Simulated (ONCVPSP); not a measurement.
**Pseudopotential generation for Ga**

Gallium (Ga, Z = 31), core [Ne], reference valence 3s2 3p6 3d10 4s1 4p2, valence charge 21. Level asked for: ONCV potential, PBE, fully relativistic, made with ONCVPSP 4.0.1.

The input:
```
# ATOM AND REFERENCE CONFIGURATION
# atsym  z   nc   nv     iexc    psfile
  Ga 31.00    3    5        4      upf
#
#   n    l    f
    1    0    2.00
    2    0    2.00
    2    1    6.00
    3    0    2.00
    3    1    6.00
    3    2   10.00
    4    0    1.00
    4    1    2.00
#
# PSEUDOPOTENTIAL AND OPTIMIZATION
# lmax
    2
#
#   l,   rc,      ep,       ncon, nbas, qcut
    0    0.90    0.00    5    9   12.20
    1    1.00    0.00    3    5   17.30
    2    1.25    0.00    4    8   13.60
#
# LOCAL POTENTIAL
# lloc, lpopt,  rc(5),   dvloc0
    4    5    0.75    0.00
#
# VANDERBILT-KLEINMAN-BYLANDER PROJECTORs
# l, nproj, debl
    0    2    2.20
    1    2    3.40
    2    2    0.80
#
# MODEL CORE CHARGE
# icmod, fcfact, rcfact
    0    0.00    0.00
#
# LOG DERIVATIVE ANALYSIS
# epsh1, epsh2, depsh
   -7.00    5.00    0.04
#
# OUTPUT GRID
# rlmax, drl
    6.00    0.01
#
# TEST CONFIGURATIONS
# ncnf
    4
# nvcnf
#   n    l    f
    5
    3    0    2.00
    3    1    6.00
    3    2   10.00
    4    0    2.00
    4    1    1.00
#
    5
    3    0    2.00
    3    1    6.00
    3    2   10.00
    4    0    2.00
    4    1    0.00
#
    5
    3    0    2.00
    3    1    6.00
    3    2   10.00
    4    0    1.00
    4    1    0.00
#
    5
    3    0    2.00
    3    1    6.00
    3    2    9.00
    4    0    2.00
    4    1    2.00
#
```

Launched with:
```bash
oncvpspr.x < Ga.dat > Ga.out
```

Log (extracts):
```
ONCVPSP  (Optimized Norm-Conservinng Vanderbilt PSeudopotential)
relativistic version 4.0.1

ONCVPSP  (Optimized Norm-Conservinng Vanderbilt PSeudopotential)
relativistic version 4.0.1 03/01/2019

While it is not required under the terms of the GNU GPL, it is
suggested that you cite D. R. Hamann, Phys. Rev. B 88, 085117 (2013)
in any publication utilizing these pseudopotentials.

test_data: must have ncon+3 <= nbas <= ncon+5, l=   1
 for nproj=2
ERROR: test_data found   1 ERROR; stopping
```

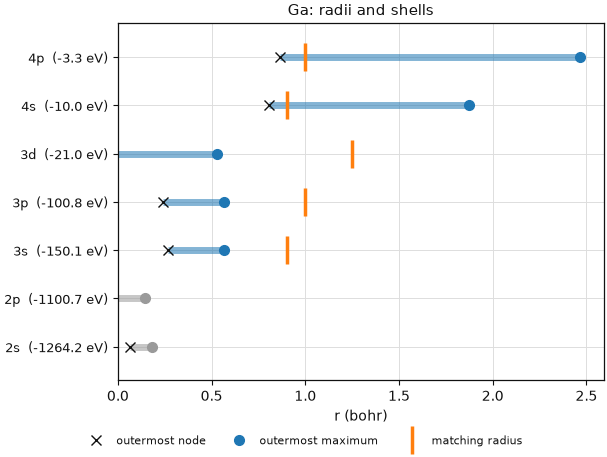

Fig. 1: Outer shells of the all-electron reference atom: each bar runs from the outermost node (or the nucleus) to the outermost maximum of u(r); the tick is the radius chosen for the pseudo-wave. Shells without a tick have no pseudo-wave of their own. Levels, nodes and maxima are from ld1.x, scalar-relativistic.

- Radii against the shells: 3s: 0.90 bohr, outside the maximum; 3p: 1.00 bohr, outside the maximum; 3d: 1.25 bohr, outside the maximum; 4s: 0.90 bohr, between node and maximum; 4p: 1.00 bohr, between node and maximum.

What the run reported:

```
quantity                      value
 outcome     refused by the program
hardware  1 CPU thread, shared host
```

Diagnosis:

The generator stopped with the message “test_data: must have ncon+3 <= nbas <= ncon+5, l= 1”. In words: the input breaks a rule of the program on the basis size: nbas must lie between ncon + 3 and ncon + 5.

Time and hardware: the ONCVPSP run behind this lasted 0.01 s of wall time on one thread (processor not recorded).
